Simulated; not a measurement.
# Scatterers in a linear Rh chain

Aim: how strongly do single defects scatter electrons in this chain?

Program: an electronic-structure code. Level of theory: DFT PBEsol, plane waves, PAW; relaxation of a chain's period, in the first sound run; inputs show where later runs differ. Results are calculated unless marked as measured.

### 1. Starting point

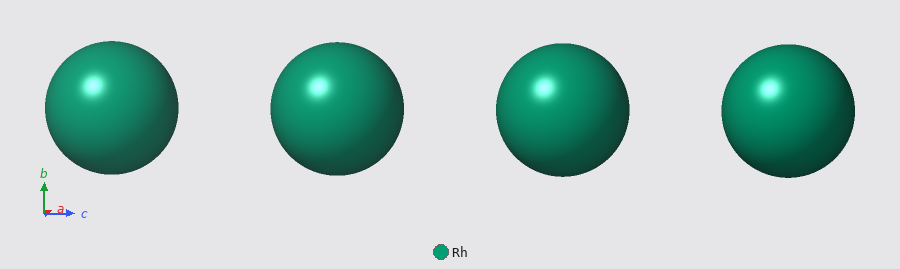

Start, viewed from the side, with the c axis across the page; rhodium teal. 1×1×3 cells are drawn. Some periodic images of atoms are drawn too.

The cell holds 1 atom: 1 Rh. Its edges and angles: a = 7.500 Å, b = 7.500 Å, c = 2.641 Å, α = 90.0°, β = 90.0°, γ = 90.0°. Vacuum lies along a and b. The structure's axis is c.

As a file:

```cif
data_structure
_symmetry_space_group_name_H-M 'P 1'
_symmetry_Int_Tables_number 1
_cell_length_a 7.5000
_cell_length_b 7.5000
_cell_length_c 2.6412
_cell_angle_alpha 90.000
_cell_angle_beta 90.000
_cell_angle_gamma 90.000
_cell_volume 148.57
loop_
_atom_site_label
_atom_site_type_symbol
_atom_site_fract_x
_atom_site_fract_y
_atom_site_fract_z
_atom_site_occupancy
Rh1 Rh 0.50000 0.50000 0.00000 1
```

### 2. Relaxing the period

Band widths follow the bond lengths, so the chain is relaxed first. The atoms and the third cell vector are free; the box across stays fixed as vacuum. Moments are seeded so that a magnetic state can form if it lies lower. A Fermi-Dirac smearing is set since the result may be a metal. The pressure printed is a third of the stress's trace over the whole box, vacuum included; only the stress along the axis is relaxed.

Contents of input.yaml:

```yaml
crystal:
  lattice:
    - [7.5, 0.0, 0.0]
    - [0.0, 7.5, 0.0]
    - [0.0, 0.0, 2.6412]
  atoms:
    - { symbol: Rh, position: [0.5, 0.5, 0.0], spin: 1.0 }
magnetization:
  spin_polarized: true
kpoints:
  mp_grid: { grid: [1, 1, 31] }
scf:
  occupations: { method: fermi_dirac, width: 0.05 }
hamiltonian:
  xc: pbesol
relax:
  cell: { fix: [a, b, alpha, beta, gamma] }
  max_steps: 60
```

Run with:

```
$ dft run input.yaml --threads 4 --pin off --max-ram 8192MiB --backend cpu --events-out ev --progress --plain --runs-dir out
```

Numbers of over 12 decimals in the logs are rounded to 6 here.

Log:

```text
Engine: dft, x86_64-unknown-linux-gnu
Pseudopotentials: kind: paw
Pseudopotential: Rh, paw, valence charge 17, recommended cutoff 420 eV (normal), Rh.paw
Functional definition: PBEsol
  exchange = pbesol_x
  correlation = pbesol_c
Crystal: 1 atoms, lattice volume = 148.567 Å³
Basis set: ecut = 420 eV, 2929 PW (Γ), exchange–correlation on 108×108×36 points (8 copies of the dense FFT grid, shifted against one another)
Bands: 13, of which v1, the nominal top of the filled ones, is band 9 counted from 1 (8 counted from 0)
Symmetry: 16 space group operations
Space group: P4/mmm (ITA 123), of the structure as read, at distance tolerance 5.3e-5 Å
Magnetic group: BNS 123.339 (UNI 999), of the structure as read, at distance tolerance 5.3e-5 Å
k-points: 16 of 31
Non-local potential: Rh, projectors of the file, l = 0: 3, l = 1: 2, l = 2: 2, l = 3: 1
PAW form: soft (Blöchl's): semilocal exchange-correlation on the pseudo side does not see the compensation charge
PAW frozen core: Rh, regenerated for the run's functional, and the local potential with it (the file was generated under x = pbe(κ = 0.804, μ = 0.219515), c = pbe(β = 0.066725))
PAW one-centre angular grid: Rh, 590 points (default); XC on 64 Gauss nodes
Initial density: superposition of atomic densities (neutral atoms: chi_scale 0, normalization atom)
Starting moments: Σ|m| = 1 μB on 1 of 1 site
Initial wavefunctions: pseudopotential atomic-orbital guess
Functional: x = pbesol(κ = 0.804, μ = 0.123457), c = pbesol(β = 0.046)
iter 1 solved again at ethr=1.09e-3 eV; its pass at ethr=3.10e-3 eV (dr2=1.86e-1 eV) is discarded
SCF iter   1: F=—  HF=-6334.227310 eV  |F-HF|=—  |Δ(HF+E_count)|=         —  Δρ=1.03e-2 (↑1.03e-2 ↓8.53e-3)  dr2=1.90e-1  dr2_m=2.31e-2  M=1.127 μB ∫|m|=1.127 μB  β_m=0.30  ethr=1.09e-3  ⟨swp⟩=1.0  Hψ=2815  notcnv=0
Mixer restart at iter 1: flushing history
preconditioner: auto → LDOS  [metal: Δε(μ)=0.003 eV  Ē_g=5.299 eV  σ=0.050 eV  W_gap=0.01  n_scr=20 (ndim 8)  ℏωp=9.1 eV  f_vac=0.687  D(μ)=5.89/eV (n_scr^D=54)]
spin=Collinear: LDOS preconditioning applied to the charge; magnetization (m = ρ↑ − ρ↓) channel mixes plain (no charge-response kernel on spin).
SCF iter   2: F=—  HF=-6334.311870 eV  |F-HF|=—  |Δ(HF+E_count)|=         —  Δρ=1.59e-2 (↑1.28e-2 ↓1.59e-2)  dr2=5.46e-2  dr2_m=2.68e-1  M=1.802 μB ∫|m|=1.802 μB  β_m=0.30  ethr=1.09e-3  ⟨swp⟩=2.0  Hψ=467  notcnv=0
Mixer restart at iter 2: flushing history
SCF iter   3: F=—  HF=-6334.291996 eV  |F-HF|=—  |Δ(HF+E_count)|=   1.99e-2  Δρ=1.19e-2 (↑1.04e-2 ↓1.19e-2)  dr2=2.22e-2  dr2_m=1.65e-1  M=1.870 μB ∫|m|=1.870 μB  β_m=0.65  ethr=3.21e-4  ⟨swp⟩=2.0  Hψ=544  notcnv=0
SCF iter   4: F=—  HF=-6334.283467 eV  |F-HF|=—  |Δ(HF+E_count)|=   8.53e-3  Δρ=1.84e-3 (↑1.84e-3 ↓9.72e-4)  dr2=1.68e-3  dr2_m=2.39e-3  M=1.976 μB ∫|m|=1.976 μB  β_m=0.60  ethr=1.31e-4  ⟨swp⟩=2.5  Hψ=754  notcnv=0
SCF iter   5: F=—  HF=-6334.282815 eV  |F-HF|=—  |Δ(HF+E_count)|=   6.52e-4  Δρ=5.82e-4 (↑3.63e-4 ↓5.82e-4)  dr2=3.55e-4  dr2_m=2.50e-4  M=1.971 μB ∫|m|=1.972 μB  β_m=0.80  ethr=9.86e-6  ⟨swp⟩=2.7  Hψ=849  notcnv=0
SCF iter   6: F=—  HF=-6334.283063 eV  |F-HF|=—  |Δ(HF+E_count)|=   2.48e-4  Δρ=2.28e-4 (↑2.10e-4 ↓2.28e-4)  dr2=6.74e-5  dr2_m=5.50e-5  M=1.974 μB ∫|m|=1.974 μB  β_m=0.90  ethr=2.09e-6  ⟨swp⟩=2.1  Hψ=611  notcnv=0
SCF iter   7: F=—  HF=-6334.283152 eV  |F-HF|=—  |Δ(HF+E_count)|=   8.86e-5  Δρ=5.88e-5 (↑5.47e-5 ↓5.88e-5)  dr2=9.24e-6  dr2_m=2.81e-6  M=1.976 μB ∫|m|=1.976 μB  β_m=0.95  ethr=3.96e-7  ⟨swp⟩=2.0  Hψ=676  notcnv=0
SCF iter   8: F=—  HF=-6334.283155 eV  |F-HF|=—  |Δ(HF+E_count)|=   3.42e-6  Δρ=2.30e-5 (↑4.30e-6 ↓2.30e-5)  dr2=1.47e-7  dr2_m=2.00e-7  M=1.977 μB ∫|m|=1.977 μB  β_m=0.98  ethr=5.44e-8  ⟨swp⟩=2.0  Hψ=647  notcnv=0
SCF iter   9: F=—  HF=-6334.283156 eV  |F-HF|=—  |Δ(HF+E_count)|=   2.73e-7  Δρ=1.63e-5 (↑1.87e-6 ↓1.63e-5)  dr2=6.93e-8  dr2_m=1.03e-7  M=1.977 μB ∫|m|=1.977 μB  β_m=0.99  ethr=8.63e-10  ⟨swp⟩=2.4  Hψ=683  notcnv=0
SCF iter  10: F=—  HF=-6334.283156 eV  |F-HF|=—  |Δ(HF+E_count)|=   1.74e-7  Δρ=6.59e-6 (↑1.58e-6 ↓6.59e-6)  dr2=2.50e-8  dr2_m=1.31e-8  M=1.977 μB ∫|m|=1.977 μB  β_m=0.99  ethr=4.08e-10  ⟨swp⟩=2.0  Hψ=707  notcnv=0
SCF iter  11: F=-6334.283156 eV  HF=-6334.283156 eV  |F-HF|=3.22e-9  |Δ(HF+E_count)|=   2.31e-8  Δρ=8.89e-7 (↑7.65e-7 ↓8.89e-7)  dr2=1.42e-9  dr2_m=4.55e-10  M=1.977 μB ∫|m|=1.977 μB  ethr=1.47e-10  ⟨swp⟩=1.9  Hψ=1391  notcnv=0
SCF 1 converged in 11 iterations: F = -6334.283156 eV  dr2 = 1.42e-9
  greatest PAW one-centre occupation: 1.000 electrons in one spin orbital (limit 2), on the Rh atom at site 0 (counted from 0), in its partial waves of l = 0
relax step   1: F+E_penalty+E_count = -6334.28315577 eV  Δ(F+E_penalty+E_count) = +0.000e0 eV  max|allowed force component| = 0.000e0 eV/Å  Δτ_max = 0.0000 Å  P = -1.787 GPa  Ω = 148.567 Å³  fix = [a, b, alpha, beta, gamma]  reactions: a -0.130, b -0.130 GPa  (11 SCF iters, dr2 threshold 1.00e-7 eV, accepted)
Crystal: 1 atoms, lattice volume = 141.325 Å³
Basis set: ecut = 420 eV, 2769 PW (Γ), exchange–correlation on 108×108×36 points (8 copies of the dense FFT grid, shifted against one another)
Initial density: handed on by an earlier stage of this run
Starting moments: Σ|m| = 1 μB on 1 of 1 site; this step starts from the density that it was given
Initial wavefunctions: those handed on with the density
iter 1 solved again at ethr=2.01e-4 eV; its pass at ethr=3.10e-3 eV (dr2=3.41e-2 eV) is discarded
SCF iter   1: F=—  HF=-6334.558093 eV  |F-HF|=—  |Δ(HF+E_count)|=         —  Δρ=1.43e-2 (↑1.43e-2 ↓9.41e-3)  dr2=3.47e-2  dr2_m=1.70e-1  M=1.362 μB ∫|m|=1.363 μB  β_m=0.30  ethr=2.01e-4  ⟨swp⟩=1.0  Hψ=2989  notcnv=0
preconditioner: auto → LDOS  [metal: Δε(μ)=0.033 eV  Ē_g=5.797 eV  σ=0.050 eV  W_gap=0.16  n_scr=20 (ndim 8)  ℏωp=9.4 eV  f_vac=0.702  D(μ)=4.67/eV (n_scr^D=24)]
spin=Collinear: LDOS preconditioning applied to the charge; magnetization (m = ρ↑ − ρ↓) channel mixes plain (no charge-response kernel on spin).
SCF iter   2: F=—  HF=-6334.542308 eV  |F-HF|=—  |Δ(HF+E_count)|=   1.58e-2  Δρ=1.09e-2 (↑1.09e-2 ↓7.99e-3)  dr2=1.46e-2  dr2_m=1.09e-1  M=1.300 μB ∫|m|=1.300 μB  β_m=0.60  ethr=2.01e-4  ⟨swp⟩=2.2  Hψ=520  notcnv=0
SCF iter   3: F=—  HF=-6334.531928 eV  |F-HF|=—  |Δ(HF+E_count)|=   1.04e-2  Δρ=2.92e-3 (↑2.92e-3 ↓2.44e-3)  dr2=2.37e-3  dr2_m=7.60e-3  M=1.018 μB ∫|m|=1.019 μB  β_m=0.74  ethr=8.57e-5  ⟨swp⟩=2.4  Hψ=792  notcnv=0
[...]
SCF iter   8: F=-6334.833126 eV  HF=-6334.833126 eV  |F-HF|=4.10e-10  |Δ(HF+E_count)|=   1.15e-8  Δρ=1.85e-6 (↑3.40e-7 ↓1.85e-6)  dr2=1.64e-9  dr2_m=1.01e-9  M=0.389 μB ∫|m|=0.389 μB  β_m=0.98  ethr=6.85e-11  ⟨swp⟩=1.8  Hψ=1325  notcnv=0
SCF iter   9: F=-6334.833126 eV  HF=-6334.833126 eV  |F-HF|=1.36e-11  |Δ(HF+E_count)|=  1.36e-10  Δρ=1.18e-7 (↑6.64e-8 ↓1.18e-7)  dr2=7.31e-12  dr2_m=5.95e-12  M=0.389 μB ∫|m|=0.389 μB  ethr=9.65e-12  ⟨swp⟩=1.7  Hψ=1154  notcnv=0
SCF 3 converged in 9 iterations: F = -6334.833126 eV  dr2 = 7.31e-12
relax step   3: F+E_penalty+E_count = -6334.83312612 eV  Δ(F+E_penalty+E_count) = -2.930e-1 eV  max|allowed force component| = 0.000e0 eV/Å  Δτ_max = 0.0000 Å  P = -1.968 GPa  Ω = 134.082 Å³  energy of the carried Pulay correction = +5.451e-4 eV  fix = [a, b, alpha, beta, gamma]  reactions: a -0.141, b -0.141 GPa  (9 SCF iters, dr2 threshold 1.00e-7 eV, accepted)
[...]
relax step   4: F+E_penalty+E_count = -6335.01405339 eV  Δ(F+E_penalty+E_count) = -1.809e-1 eV  max|allowed force component| = 0.000e0 eV/Å  Δτ_max = 0.0000 Å  P = -0.734 GPa  Ω = 126.840 Å³  energy of the carried Pulay correction = +8.304e-4 eV  fix = [a, b, alpha, beta, gamma]  reactions: a -0.145, b -0.145 GPa  (9 SCF iters, dr2 threshold 1.00e-7 eV, accepted)
[...]
relax step   5: F+E_penalty+E_count = -6335.02407296 eV  Δ(F+E_penalty+E_count) = -1.002e-2 eV  max|allowed force component| = 0.000e0 eV/Å  Δτ_max = 0.0000 Å  P = +0.311 GPa  Ω = 123.111 Å³  energy of the carried Pulay correction = +9.810e-4 eV  fix = [a, b, alpha, beta, gamma]  reactions: a -0.148, b -0.148 GPa  (9 SCF iters, dr2 threshold 1.00e-7 eV, accepted)
[...]
relax step   6: F+E_penalty+E_count = -6335.02897937 eV  Δ(F+E_penalty+E_count) = -4.906e-3 eV  max|allowed force component| = 0.000e0 eV/Å  Δτ_max = 0.0000 Å  P = -0.088 GPa  Ω = 124.400 Å³  energy of the carried Pulay correction = +9.286e-4 eV  fix = [a, b, alpha, beta, gamma]  reactions: a -0.147, b -0.147 GPa  (9 SCF iters, dr2 threshold 1.00e-7 eV, accepted)
Basis set: ecut = 420 eV, 2463 PW (Γ), exchange–correlation on 108×108×30 points (8 copies of the dense FFT grid, shifted against one another)
Initial wavefunctions: pseudopotential atomic-orbital guess (no wavefunctions were taken with the density)
iter 1 solved again at ethr=3.93e-7 eV; its pass at ethr=3.10e-3 eV (dr2=6.68e-5 eV) is discarded
SCF iter   1: F=—  HF=-6335.026581 eV  |F-HF|=—  |Δ(HF+E_count)|=         —  Δρ=1.95e-4 (↑1.75e-4 ↓1.95e-4)  dr2=2.93e-5  dr2_m=5.44e-7  M=0.335 μB ∫|m|=0.335 μB  β_m=0.65  ethr=3.93e-7  ⟨swp⟩=3.1  Hψ=3482  notcnv=0
preconditioner: auto → LDOS  [metal: Δε(μ)=0.011 eV  Ē_g=7.011 eV  σ=0.050 eV  W_gap=0.05  n_scr=8 (ndim 8)  ℏωp=10.0 eV  f_vac=0.704  D(μ)=3.40/eV (n_scr^D=20)]
spin=Collinear: LDOS preconditioning applied to the charge; magnetization (m = ρ↑ − ρ↓) channel mixes plain (no charge-response kernel on spin).
SCF iter   2: F=—  HF=-6335.026582 eV  |F-HF|=—  |Δ(HF+E_count)|=   3.49e-7  Δρ=6.76e-5 (↑5.51e-5 ↓6.76e-5)  dr2=2.50e-6  dr2_m=1.98e-6  M=0.337 μB ∫|m|=0.337 μB  β_m=0.46  ethr=1.72e-7  ⟨swp⟩=2.5  Hψ=650  notcnv=0
SCF iter   3: F=—  HF=-6335.026584 eV  |F-HF|=—  |Δ(HF+E_count)|=   1.81e-6  Δρ=4.17e-5 (↑4.13e-5 ↓4.17e-5)  dr2=9.25e-7  dr2_m=1.03e-6  M=0.337 μB ∫|m|=0.337 μB  β_m=0.73  ethr=1.47e-8  ⟨swp⟩=1.8  Hψ=509  notcnv=0
SCF iter   4: F=—  HF=-6335.026586 eV  |F-HF|=—  |Δ(HF+E_count)|=   2.09e-6  Δρ=2.18e-5 (↑9.57e-6 ↓2.18e-5)  dr2=1.52e-7  dr2_m=2.17e-7  M=0.338 μB ∫|m|=0.338 μB  β_m=0.86  ethr=5.44e-9  ⟨swp⟩=2.0  Hψ=664  notcnv=0
SCF iter   5: F=—  HF=-6335.026586 eV  |F-HF|=—  |Δ(HF+E_count)|=   1.00e-7  Δρ=6.99e-6 (↑6.11e-6 ↓6.99e-6)  dr2=3.89e-8  dr2_m=2.89e-8  M=0.338 μB ∫|m|=0.338 μB  β_m=0.81  ethr=8.95e-10  ⟨swp⟩=2.0  Hψ=670  notcnv=0
SCF iter   6: F=—  HF=-6335.026586 eV  |F-HF|=—  |Δ(HF+E_count)|=   2.23e-8  Δρ=1.01e-6 (↑1.01e-6 ↓7.19e-7)  dr2=7.99e-10  dr2_m=4.21e-10  M=0.338 μB ∫|m|=0.338 μB  β_m=0.90  ethr=2.29e-10  ⟨swp⟩=2.1  Hψ=664  notcnv=0
SCF iter   7: F=—  HF=-6335.026586 eV  |F-HF|=—  |Δ(HF+E_count)|=   1.07e-7  Δρ=4.28e-7 (↑1.66e-7 ↓4.28e-7)  dr2=1.25e-10  dr2_m=4.82e-11  M=0.338 μB ∫|m|=0.338 μB  β_m=0.93  ethr=4.70e-12  ⟨swp⟩=2.2  Hψ=677  notcnv=0
SCF iter   8: F=—  HF=-6335.026586 eV  |F-HF|=—  |Δ(HF+E_count)|=  8.37e-11  Δρ=7.46e-8 (↑5.87e-8 ↓7.46e-8)  dr2=8.30e-12  dr2_m=1.38e-12  M=0.338 μB ∫|m|=0.338 μB  β_m=0.84  ethr=1.00e-12  ⟨swp⟩=2.5  Hψ=657  notcnv=0
SCF iter   9: F=-6335.026586 eV  HF=-6335.026586 eV  |F-HF|=9.09e-13  |Δ(HF+E_count)|=  5.46e-12  Δρ=4.08e-8 (↑2.26e-8 ↓4.08e-8)  dr2=1.72e-12  dr2_m=4.78e-13  M=0.338 μB ∫|m|=0.338 μB  ethr=1.00e-12  ⟨swp⟩=3.9  Hψ=1637  notcnv=0
SCF 7 converged in 9 iterations: F = -6335.026586 eV  dr2 = 1.72e-12
relax step   7: F+E_penalty+E_count = -6335.02658592 eV  Δ(F+E_penalty+E_count) = +2.393e-3 eV  max|allowed force component| = 0.000e0 eV/Å  Δτ_max = 0.0000 Å  P = -0.086 GPa  Ω = 124.400 Å³  fix = [a, b, alpha, beta, gamma]  reactions: a -0.143, b -0.143 GPa  stress off target by 2.94e-2 GPa on what of the cell is left free  SCF on the basis re-selected at this cell (its energy is not comparable with the rows above)  (9 SCF iters)
basis re-selected at this cell: Δ(F+E_penalty+E_count) = +2.393e-3 eV, ΔP = +0.003 GPa vs the last step (what re-selecting the basis moved, of the pressure what is left beyond the Pulay correction that the steps carried, after the strain that the cell walked since its last selection, with what the two solves' SCF thresholds leave and, on support functions, any second-order correction that the steps lacked; it is no measure of the basis error at this ecutwfc). The dense FFT grid was sized anew with the basis: this SCF ran on 54×54×15 points, the steps before it on 54×54×18, so part of this shift can come from that change (see relax.cell in the input reference). [rest of the remark cut]
SCF converged after 9 iterations
Magnetization: 0.3382 μB (8.6691 up, 8.3309 down)
Absolute magnetization: 0.3383 μB (∫|ρ↑−ρ↓|, with the PAW one-centre terms)
Spin contamination: 0.0018 ħ² per cell (⟨S²⟩ above its minimum at these occupations)
Per-site moments (μB) at R_I (Å): [(0.252280, 0.912265)]
Free energy (F): -6335.026586 eV
Harris-Foulkes:  -6335.026586 eV  (|F-HF|=9.09e-13)
Internal energy: -6335.000641 eV  (E = F + TS)
E sigma→0 (E₀):  -6335.013613 eV
Entropy (-TS):   -0.025945 eV (-25.945 meV/atom)
Fermi energy:    -2.374542 eV
--- Per-component energies (eV) ---
  E_band       = -487.813322
  E_kinetic    = 573.388582
  E_local      = -5408.732760  (includes V_loc(G=0)·N_el)
  E_nonlocal   = 362.983291
  E_hartree    = 2266.596836
  E_xc         = -216.566915
  E_vxc        = -272.461987  (∫ρ·V_xc dr)
  E_paw        = -3526.715276  (= ΣΔE_a)
  E_vpaw       = -276.184893  (= ΣTr[D̂ρ^β])
  E_aug_tail   = 0.000862  (compensation charges beyond the density's cutoff)
  E_ewald      = -386.231461
  E_core_change = 0.276200  (= ΣΔE_core)
  E_smearing   = -0.025945  (= −TS)
  E_closure    = -0.000000  (closes the sum)
  Σ components = -6335.026586   (vs F -6335.026586, Δ=0.00e0)
--- Forces (eV/Å), atoms counted from 1 ---
  atom   1  Rh     0.00000000    -0.00000000     0.00000000
  max |Σ_I F_I| component: 2.52e-29 eV/Å
--- Stress (GPa, compression-positive) ---
       -0.143132       0.000000       0.000000
        0.000000      -0.143132       0.000000
        0.000000       0.000000       0.029410
  P = ⅓ Tr σ = -0.0856 GPa (-0.856 kbar)
--- Relaxed structure (6 steps of the walk, 6 accepted, 1 SCFs on fresh bases) ---
  F+E_penalty+E_count = -6335.02658592 eV   max|allowed force component| = 0.000e0 eV/Å   (the final SCF, on the basis selected at the relaxed cell)
  cell:  # Å, volume = 124.3998 Å³
    - [7.5, 0.0, 0.0]
    - [0.0, 7.5, 0.0]
    - [0.0, 0.0, 2.211551]
  atoms:
    - { symbol: Rh, position: [0.5, 0.5, 0.0] }
```

Elapsed: 15 s, on 4 threads of Intel Xeon Platinum 8259CL at 2.50GHz (Skylake/Cascade Lake), shared host; peak memory 0.48 GiB.

Step by step:

```
step  energy less that of the first step (eV)  largest force component (eV/Å)  pressure (GPa)  volume (Å³)
   1                                   0.0000                          0.0000           -1.79       148.57
   2                                  -0.2570                          0.0000           -2.39       141.32
   3                                  -0.5500                          0.0000           -1.97       134.08
   4                                  -0.7309                          0.0000           -0.73       126.84
   5                                  -0.7409                          0.0000            0.31       123.11
   6                                  -0.7458                          0.0000           -0.09       124.40
  7*                                  -0.7434                          0.0000           -0.09       124.40
```

Relaxation steps marked * repeat the geometry before them on a plane-wave basis chosen anew for their cell, so energy and pressure can jump there.

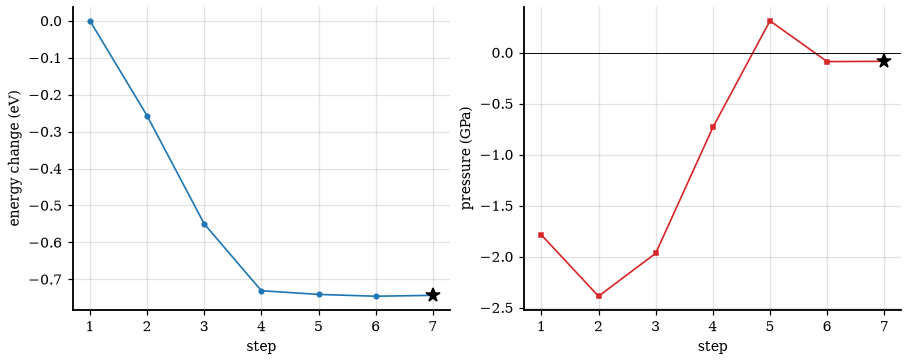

Energy and pressure along the relaxation. Stars mark steps on a basis chosen anew.

| cell as run | before | after | change |
| --- | --- | --- | --- |
| c (Å) | 2.641 | 2.212 | -16.3 % |

The relaxed structure:

```xyz
1
Lattice="7.5000 0.0000 0.0000 0.0000 7.5000 0.0000 0.0000 0.0000 2.2116" Properties=species:S:1:pos:R:3
Rh    3.7500    3.7500    0.0000
```

This step gave:

```yaml
energy_at_zero_smearing: -6335.0136 eV
total_moment: 0.3382 μB
absolute_moment: 0.3383 μB
cell_length_along_the_wire: 2.212 Å
```

Site moment by atom:

| atom | site moment (μB) |
| --- | --- |
| Rh1 | 0.252 |

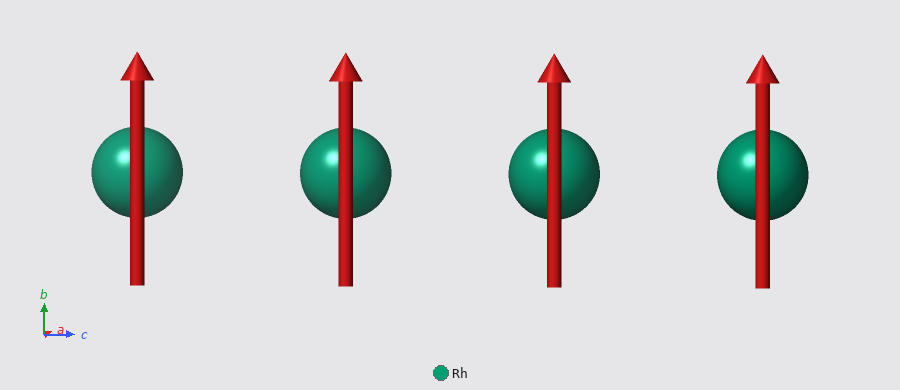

Site moment as arrows, the longest 0.252 μB. Up and down stand for the sign. Arrows give size and sign along the axis of quantisation, drawn up and down the page. 1×1×3 cells are drawn. Some periodic images of atoms are drawn too.

The cell's length comes to 2.212 Å with an absolute moment of 0.34 μB a cell. That is -16 % against the start, more than a small adjustment.

(Continued in part 2 of 6.)

[Logs are printed without paths, hosts, clocks, repeated set-up lines and the standing remarks that a program may print on its own settings, such as how far it seeks lower states.]

[Hosts, paths, dates, database ids (printed as entryN), source tags and the programs' standing remarks are cut or masked in the printed files.]
